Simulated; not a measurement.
# From PBE to G0W0: MoS2/WS2 (heterobilayer), part 2 of 2

Wanted: the gap of MoS2/WS2 (heterobilayer) with a many-body correction, and the time that it takes.

PBE, then G0W0 on it, plane waves, PAW. Known limits of the many-body steps: finite bands, screening cutoff and k mesh; no spin-orbit coupling in G0W0.

So far. Step 2 (Relaxation): The program's warnings for this run: band table not solved further. Step 3 (Bands along the symmetry lines): Over mesh and path the gap is 1.429 eV, from k = Γ to k = (0.333, 0.333, 0.000). The least direct gap found is 1.551 eV, at k = (0.333, 0.333, 0.000).

### Step 4. One-shot GW

G0W0 replaces the xc potential by a self-energy built once from the orbitals of the start. Levels are corrected in the window of bands that the input names, at points of the mesh.

This step: G0W0 on PBE, plane waves, PAW.

File input.yaml:

```yaml
crystal:
  lattice:
    - [3.1545418407, 0.0, 0.0]
    - [-1.5772709203, 2.7319133713, 0.0]
    - [0.0, 0.0, 42.8]
  atoms:
    - { symbol: Mo, position: [0.3333333333, 0.6666666667, 0.4223355719] }
    - { symbol: S, position: [0.6666666667, 0.3333333333, 0.4589079125] }
    - { symbol: S, position: [0.6666666667, 0.3333333333, 0.3857211132] }
    - { symbol: W, position: [0.0, 0.0, 0.5774157734] }
    - { symbol: S, position: [0.6666666667, 0.3333333333, 0.6142788868] }
    - { symbol: S, position: [0.6666666667, 0.3333333333, 0.5405943044] }
  periodic: [true, true, false]
kpoints:
  mp_grid: { grid: [9, 9, 1] }
hamiltonian:
  xc: pbe
scf:
  occupations: { method: fixed }
  convergence: { dr2_threshold: 1.0e-10 }
gw:
  n_empty_bands: 599
  ecut_chi: 80.0
  qp_bands: [v2, c2]
  qp_kpoints: band_edges
  screening: { model: contour_deformation }
```

Started as:

```sh
$ dft run input.yaml --threads 3 --pin off --max-ram 64512MiB --backend cuda --events-out ev --progress --plain --runs-dir out --devices 1 --max-vram 24GiB  # rebuilt from the run's record
```

Numbers of over 12 decimals in the logs are rounded to 6 here.

The program printed:

```text
GPUs: using 1 of 1 available (devices: 1).
[...]
GPU FFT provider: cuFFT
GPU libraries: cuBLAS 13.8.2, cuFFT 12.4.0, cuSOLVER 12.3.4
Crystal: 6 atoms, lattice volume = 368.848 Å³
Basis set: ecut = 420 eV, 7127 PW (Γ)
Bands: 32, of which v1, the nominal top of the filled ones, is band 26 counted from 1 (25 counted from 0)
Symmetry: 6 space group operations
[...]
k-points: 12 of 81 (time reversal used)
[...]
GPU buffer pool allocated for 165888 grid points (all kernels)
[...]
SCF iter   1: F=—  HF=-18954.179527 eV  |F-HF|=—  |Δ(HF+E_count)|=         —  Δρ=3.14e-3  dr2=5.99e-2  ethr=1.77e-3  ⟨swp⟩=7.6  Hψ=2345  notcnv=0  defer=40
[...]
SCF iter  15: F=-18954.189994 eV  HF=-18954.189994 eV  |F-HF|=1.46e-11  |Δ(HF+E_count)|=  1.24e-10  Δρ=5.51e-8  dr2=3.38e-11  ethr=1.00e-12  ⟨swp⟩=11.8  Hψ=1884  notcnv=0
SCF 1 converged in 15 iterations: F = -18954.189994 eV  dr2 = 3.38e-11
[...]
the band table was solved once the SCF had ended and its energy, with any forces and stress, was formed, with the checks that follow a solve (2224 applications of the Hamiltonian). They found nothing against the state; the energy, forces and stress were not computed again (output.eigenvalues in the input reference)
[...]
NSCF: frozen V_eff on 12 k-points
G₀W₀ screening: q 1/12
[... further progress lines ...]
[...]
SCF converged after 15 iterations
Free energy (F): -18954.189994 eV
[...]
Internal energy: -18954.189994 eV  (E = F + TS)
E sigma→0 (E₀):  -18954.189994 eV
Fermi energy:    -5.571919 eV
[...]
--- Band table (eV; the first three rows and the last of 12) ---
[... rows of the band table ...]
--- G₀W₀: contour deformation, 7 samples at zero and on the imaginary axis and 2 off it, 81 q-points, 599 empty bands' worth ---
  eigenvalues of the whole cell's RPA ε∞ on this k-mesh (on a slab, of 1 + 4πα/V) = 1.2358, 4.7955, 4.7955; static W/v taken at q = 0 is 0.379440
  bands read: the sum over 625 bands ends inside a degenerate multiplet in 1 slot, whose members it reads at an even weight; the widest, k=0: bands 625 to 626 (counted from 1) at 1/2 each
  gw.qp_kpoints: band_edges: 9 of 12 stored k-points solved, in 1 pass; an edge of the gap read off the rows below is read off those points alone
    valence top: of the k-points left out ik 8 came nearest to being solved in a further pass, in band 25 (counted from 1, as in the quasiparticle table): it holds the edge there only if its correction is more favourable than any solved in that band by at least 0.572 eV; those differ by 0.203 eV
    conduction bottom: of the k-points left out ik 3 came nearest to being solved in a further pass, in band 28 (counted from 1, as in the quasiparticle table): it holds the edge there only if its correction is more favourable than any solved in that band by at least 0.344 eV; those differ by 0.212 eV
    ik  band        ε_KS         Σx   Σc(E_QP)       V_xc       Z   E_QP_lin       E_QP  E_QP is
     0    25     -6.1079   -18.3259     0.9913   -17.1989  0.7315    -6.2440    -6.2436  root
     0    26     -5.5719   -19.0015     0.8004   -18.0821  0.7389    -5.6911    -5.6909  root
     0    27     -3.0812   -13.7234    -4.0576   -18.4600  0.7288    -2.3898    -2.4021  root
     0    28     -3.0812   -13.7234    -4.0576   -18.4600  0.7288    -2.3898    -2.4021  root
     1    25     -6.1626   -18.6784     1.0443   -17.5172  0.7303    -6.2798    -6.2796  root
     1    26     -5.7327   -19.1922     0.9087   -18.1616  0.7382    -5.8549    -5.8546  root
     1    27     -3.3278   -13.4701    -3.8805   -17.9329  0.7275    -2.7363    -2.7455  root
     1    28     -3.2793   -13.7142    -4.0854   -18.4864  0.7326    -2.5803    -2.5925  root
     2    25     -6.5542   -19.1458     1.2378   -17.8167  0.7251    -6.6457    -6.6454  root
     2    26     -6.3548   -19.1833     1.1814   -17.8524  0.7345    -6.5047    -6.5043  root
     2    27     -3.8062   -13.1671    -3.7825   -17.5028  0.7354    -3.2459    -3.2530  root
     2    28     -3.4259   -14.4532    -3.9134   -19.0174  0.7205    -2.7633    -2.7751  root
     5    25     -6.3859   -19.1777     1.1853   -17.9020  0.7268    -6.4764    -6.4762  root
     5    26     -6.1164   -19.3434     1.1180   -18.0849  0.7364    -6.2572    -6.2569  root
     5    27     -3.7832   -13.1372    -3.7073   -17.3915  0.7357    -3.2294    -3.2363  root
     5    28     -3.4820   -13.5345    -3.9024   -18.0470  0.7385    -2.8631    -2.8719  root
     6    25     -6.7399   -19.6074     1.3524   -18.2095  0.7210    -6.7853    -6.7853  root
     6    26     -6.5937   -19.4586     1.3502   -17.9285  0.7340    -6.7743    -6.7736  root
     6    27     -3.9799   -13.4613    -3.7159   -17.7491  0.7363    -3.4007    -3.4080  root
     6    28     -3.6119   -13.7686    -3.7909   -18.1093  0.7411    -3.0554    -3.0622  root
     7    25     -6.5625   -19.1986     1.2840   -17.8388  0.7271    -6.6384    -6.6383  root
     7    26     -6.4903   -19.0015     1.3428   -17.4424  0.7390    -6.7076    -6.7066  root
     7    27     -3.6872   -14.7998    -4.0106   -19.4779  0.7250    -3.0081    -3.0198  root
     7    28     -3.2599   -15.6160    -4.4960   -20.8368  0.7141    -2.5178    -2.5352  root
     9    25     -6.5953   -19.6214     1.1916   -18.4310  0.7215    -6.5941    -6.5941  root
     9    26     -6.4615   -19.3009     1.2094   -17.9015  0.7374    -6.6522    -6.6514  root
     9    27     -3.8268   -13.7440    -3.7415   -18.0552  0.7345    -3.2496    -3.2571  root
     9    28     -3.3542   -13.7773    -3.7609   -18.0512  0.7420    -2.8351    -2.8412  root
    10    25     -6.2113   -19.2038     0.7790   -18.4460  0.7280    -6.1901    -6.1901  root
    10    26     -6.0774   -18.7933     0.8469   -17.7608  0.7442    -6.2636    -6.2630  root
    10    27     -3.7945   -16.0085    -3.9103   -20.6331  0.7206    -3.0671    -3.0802  root
    10    28     -3.2670   -15.7209    -3.8233   -20.0790  0.7390    -2.7256    -2.7323  root
    11    25     -5.9169   -19.2545     0.4616   -18.8599  0.7299    -5.8499    -5.8499  root
    11    26     -5.6946   -18.8241     0.5218   -18.1462  0.7471    -5.8512    -5.8508  root
    11    27     -4.1431   -16.2034    -3.6594   -20.5766  0.7263    -3.4182    -3.4295  root
    11    28     -3.7533   -15.8531    -3.5577   -19.9388  0.7471    -3.2200    -3.2253  root
```

It took 75 s on 1 × NVIDIA H100 80GB HBM3 (shared by 3 runs) with 3 threads of AMD EPYC 7R13 (Zen 3), shared host; peak memory 3 GiB.

Numbers from this step:

- bands summed: 625
- plane waves in the screening matrix: 567
- q-points in the mesh: 81
- G0W0 gap over the corrected points: 2.261 eV
- k of the valence top: 0, 0, 0
- k of the conduction bottom: 0.3333, 0.3333, 0
- starting gap on the mesh: 1.429 eV
- Z at the valence top: 0.7389
- Z at the conduction bottom: 0.7263
- least direct G0W0 gap over the corrected points: 2.420 eV

Over 9 of 12 irreducible mesh points the G0W0 gap is 2.261 eV, from k = Γ to k = (0.333, 0.333, 0.000). The PBE gap of this run on the mesh is 1.429 eV. The two states that bound the G0W0 gap lie that far apart at the start, so the correction of the gap is 2.261 − 1.429 = +0.832 eV.

Labels follow the order of the start: v1 is the top filled band, c1 the lowest empty one; levels that stay degenerate share a row, the window can cut a multiplet, doubted levels are not marked in this list, bands outside the window were not corrected, and the list may be a part of the corrected levels. The levels before and after the correction (eV, zero at the valence-band top of each column):

```
           conduction bottom  valence top
Kohn-Sham               1.43         0.00
     G0W0               2.26         0.00
```

```
                        level  occupation  energy (eV)
Kohn-Sham                Γ v2           2       -0.536
Kohn-Sham                Γ v1           2        0.000
Kohn-Sham             Γ c1-c2           0        2.491
Kohn-Sham  (0.333 0.333 0) v2           2       -0.345
Kohn-Sham  (0.333 0.333 0) v1           2       -0.123
Kohn-Sham  (0.333 0.333 0) c1           0        1.429
Kohn-Sham  (0.333 0.333 0) c2           0        1.819
     G0W0                Γ v2           2       -0.553
     G0W0                Γ v1           2        0.000
     G0W0             Γ c1-c2           0        3.289
     G0W0  (0.333 0.333 0) v2           2       -0.159
     G0W0  (0.333 0.333 0) v1           2       -0.160
     G0W0  (0.333 0.333 0) c1           0        2.261
     G0W0  (0.333 0.333 0) c2           0        2.466
```

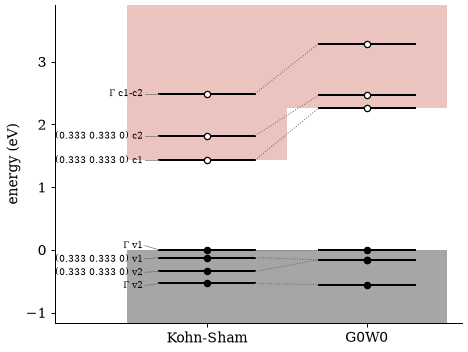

Levels before and after the correction. Shaded: valence and conduction bands. Filled marks are occupied levels, open marks empty ones.

The parts of the quasiparticle energy for the two states that bound the G0W0 gap, in eV on the run's own scale (QP = start + Σx + Σc − Vxc, with Σc at the quasiparticle energy):

```
             edge                      k  band   start       Σx      Σc      Vxc      Z      QP
      valence top                      Γ    26  −5.572  −19.002   0.800  −18.082  0.739  −5.691
conduction bottom  (0.333, 0.333, 0.000)    27  −4.143  −16.203  −3.659  −20.577  0.726  −3.429
```

### Step 5. Spin-orbit coupling

This run has two-component orbitals with spin-orbit coupling.

This step: DFT, PBE with spin-orbit coupling, plane waves, PAW.

input.yaml, the sections that differ from step 4:

```yaml
kpoints:
  mp_grid: { grid: [9, 9, 1] }
  band_path:
    path: [[0.0, 0.0, 0.0], [0.5, 0.0, 0.0], [0.3333333333, 0.3333333333, 0.0]]
    npoints: 1
scf:
  occupations: { method: fixed }
  n_extra_bands: 12
magnetization:
  noncollinear: true
  spin_orbit: true
output:
  eigenvalues: true
  forces: true
  stress: true
# crystal, hamiltonian: as in step 4
# gw: removed
```

The program printed:

```text
[...]
GPUs: using 1 of 1 available (devices: 1).
[...]
non-collinear run that drives no moment, with spin-orbit: no starting moment large enough to seed its density (crystal.atoms[].spin), no starting occupations that ask for one, no magnetisation constraint and no magnetic field, so the semilocal B_xc is pinned to zero
[...]
GPU FFT provider: cuFFT
GPU libraries: cuBLAS 13.8.2, cuFFT 12.4.0, cuSOLVER 12.3.4
Crystal: 6 atoms, lattice volume = 368.848 Å³
Basis set: ecut = 420 eV, 7127 PW (Γ), exchange–correlation on 48×48×576 points (8 copies of the dense FFT grid, shifted against one another)
Bands: 64, of which v1, the nominal top of the filled ones, is band 52 counted from 1 (51 counted from 0)
Symmetry: 6 space group operations + 6 with time reversal
[...]
k-points: 12 of 81 (time reversal used)
Projection manifold: j_resolved (fully-relativistic pseudo-atomic orbitals)
[...]
GPU buffer pool allocated for 165888 grid points (all kernels)
[...]
SCF iter   1: F=—  HF=-18981.807687 eV  |F-HF|=—  |Δ(HF+E_count)|=         —  Δρ=3.80e-2  dr2=7.64e0  dr2_m=0.00e0 (ungated)  ethr=3.10e-3  |M|=0.00e0 ∫|m|=0.00e0 μB  |m|>n=0.0e0 m-floor=0.0e0 τ_xc=0.0e0  β_m=0.30  ⟨swp⟩=7.8  Hψ=4844  notcnv=0  defer=84
[...]
spin=Noncollinear: Resta preconditioning applied to the charge; magnetization (m_x, m_y, m_z) channels mix plain (no charge-response kernel on spin).
SCF iter   2: F=—  HF=-18980.303541 eV  |F-HF|=—  |Δ(HF+E_count)|=    1.50e0  Δρ=1.62e-2  dr2=1.27e0  dr2_m=0.00e0 (ungated)  ethr=3.10e-3  |M|=0.00e0 ∫|m|=0.00e0 μB  |m|>n=0.0e0 m-floor=0.0e0 τ_xc=0.0e0  β_m=0.33  ⟨swp⟩=4.6  Hψ=1825  notcnv=0  defer=86
[...]
SCF iter  14: F=-18979.974610 eV  HF=-18979.974610 eV  |F-HF|=6.04e-10  |Δ(HF+E_count)|=   8.77e-9  Δρ=9.48e-7  dr2=5.63e-9  dr2_m=0.00e0 (ungated)  ethr=1.92e-10  |M|=0.00e0 ∫|m|=0.00e0 μB  |m|>n=0.0e0 m-floor=0.0e0 τ_xc=0.0e0  ⟨swp⟩=21.1  Hψ=5649  notcnv=0
SCF 1 converged in 14 iterations: F = -18979.974610 eV  dr2 = 5.63e-9
[...]
SCF converged after 14 iterations
Magnetization: |M| = 0.0000 μB,  M = (+0.0000, +0.0000, +0.0000) μB
Absolute magnetization: 0.0000 μB (∫|m|)
  site 0: m = (+0.0000, +0.0000, +0.0000) μB, |m| = 0.0000 μB  (R = 0.99 Å)
  site 1: m = (+0.0000, +0.0000, +0.0000) μB, |m| = 0.0000 μB  (R = 0.99 Å)
  site 2: m = (+0.0000, +0.0000, +0.0000) μB, |m| = 0.0000 μB  (R = 0.99 Å)
  site 3: m = (+0.0000, +0.0000, +0.0000) μB, |m| = 0.0000 μB  (R = 0.99 Å)
  site 4: m = (+0.0000, +0.0000, +0.0000) μB, |m| = 0.0000 μB  (R = 0.99 Å)
  site 5: m = (+0.0000, +0.0000, +0.0000) μB, |m| = 0.0000 μB  (R = 0.99 Å)
Free energy (F): -18979.974610 eV
[...]
Internal energy: -18979.974610 eV  (E = F + TS)
E sigma→0 (E₀):  -18979.974610 eV
Fermi energy:    -5.476719 eV
[...]
--- Forces (eV/Å), atoms counted from 1 ---
  atom   1  Mo    -0.00000000    -0.00000000    -0.05460759
  atom   2  S     -0.00000000    -0.00000000     0.00793707
  atom   3  S     -0.00000000    -0.00000000    -0.11368958
  atom   4  W     -0.00000000    -0.00000000     0.05743864
  atom   5  S      0.00000000     0.00000000     0.10530849
  atom   6  S     -0.00000000     0.00000000    -0.00240171
  max |Σ_I F_I| component: 1.47e-5 eV/Å
--- 2D stress c σ (N/m, compression-positive) ---
        4.069681       0.000000       0.000000
        0.000000       4.069681       0.000000
        0.000000       0.000000       0.000000
  P = ½ c Tr σ = 4.0697 N/m
--- Band table (eV; the first three rows and the last of 12) ---
[... rows of the band table ...]
```

The job ended after 8.1 s (1 × NVIDIA H100 80GB HBM3 (shared by 3 runs) with 3 threads; peak memory 1.1 GiB).

This step gave:

```yaml
gap: 1.331 eV
valence_top_at: K
conduction_bottom_at: K
least_direct_gap: 1.331 eV
cell_height: 42.8 Å
thickness_between_outer_atoms: 9.782 Å
ionisation_potential_top_face: 5.467 eV
electron_affinity_top_face: 4.137 eV
```

Over mesh and listed points the gap is 1.331 eV, direct, at k = (0.333, 0.333, 0.000). PBE+SOC against PBE: 1.331 − 1.429 = −0.098 eV. Mesh, set of files and cutoff are the same, but the valence top lies at another k point, so this need not be the shift of one pair of states. The spin-orbit run sees mesh and listed points alone, so its gap is an upper bound: the coupling can move an edge off these points, the more so as this crystal has no centre of inversion, and the change over the zone, its sign included where it is small, is not known.

### Step 6. Side by side

Each gap is the least one over the points named; times are wall times on shared hosts, not benchmarks. A G0W0 time includes the run's own self-consistent start. Runs with listed points see these and the mesh alone, so an edge that moves elsewhere is missed.

```
   level   mesh       files, cutoff  bands summed, screening                           points  gap (eV)            valence top      conduction bottom  least direct gap (eV)   time
     PBE  9×9×1  soft_2 PAW, 420 eV                        -                    mesh and path     1.429                      Γ  (0.333, 0.333, 0.000)                  1.551    4 s
 PBE+SOC  9×9×1  soft_2 PAW, 420 eV                        -           mesh and listed points     1.331  (0.333, 0.333, 0.000)  (0.333, 0.333, 0.000)                  1.331  8.1 s
G0W0@PBE  9×9×1  soft_2 PAW, 420 eV               625, 80 eV  9 of 12 irreducible mesh points     2.261                      Γ  (0.333, 0.333, 0.000)                  2.420   75 s
```

### Step 7. Outcome

```json
{
 "PBE gap over mesh and path": "1.429 eV, from k = Γ to k = (0.333, 0.333, 0.000)",
 "G0W0@PBE gap over 9 of 12 irreducible mesh points": "2.261 eV, from k = Γ to k = (0.333, 0.333, 0.000)",
 "PBE+SOC gap over mesh and listed points": "1.331 eV",
 "GW settings": "9×9×1 mesh, 599 empty bands, screening to 80 eV",
 "known limits": "finite bands, screening cutoff and k mesh; no spin-orbit coupling in G0W0"
}
```

What this shows: Over 9 of 12 irreducible mesh points the G0W0 gap is 2.261 eV, from k = Γ to k = (0.333, 0.333, 0.000). The PBE gap of this run on the mesh is 1.429 eV. The two states that bound the G0W0 gap lie that far apart at the start, so the correction of the gap is 2.261 − 1.429 = +0.832 eV. The valence state moves by −5.691 − (−5.572) = −0.119 eV and the conduction state by −3.429 − (−4.143) = +0.714 eV, on the run's own scale; how far single levels stand from their limit in bands is not shown. Both edges that PBE shows over mesh and path lie at k points where levels were corrected. Levels at other points were not corrected, so a lower G0W0 gap elsewhere in the zone is not ruled out. No second run with other bands and screening cutoff is shown, so the distance to the basis limit is not known. PBE+SOC against PBE: 1.331 − 1.429 = −0.098 eV. Mesh, set of files and cutoff are the same, but the valence top lies at another k point, so this need not be the shift of one pair of states. The spin-orbit run sees mesh and listed points alone, so its gap is an upper bound: the coupling can move an edge off these points, the more so as this crystal has no centre of inversion, and the change over the zone, its sign included where it is small, is not known. What spin-orbit coupling does to the G0W0 levels was not computed, so no sum with the G0W0 gap is formed. The G0W0 runs are scalar-relativistic. No pair of G0W0 runs that differ in the mesh alone is shown (9×9×1 is a supercell whose nearest images lie 28 Å apart), so the error from the mesh is not known here. G0W0 is shown with one set of atomic data (soft_2 PAW), so the error from the files is not known here.

[Paths, hosts, dates, memory and timing lines, banners, echoed tables and standing remarks are left out of the program output.]

[Logs are printed without paths, hosts, clocks, repeated set-up lines and the standing remarks that a program may print on its own settings, such as how far it seeks lower states.]

[Runs of the session that timed out or met a known fault of the program may be left out.]

[Cells called generated may have been cut or substituted from an entry of the Crystallography Open Database or the Materials Project.]

[Hosts, paths, dates, database ids (printed as entryN), source tags and the programs' standing remarks are cut or masked in the printed files.]
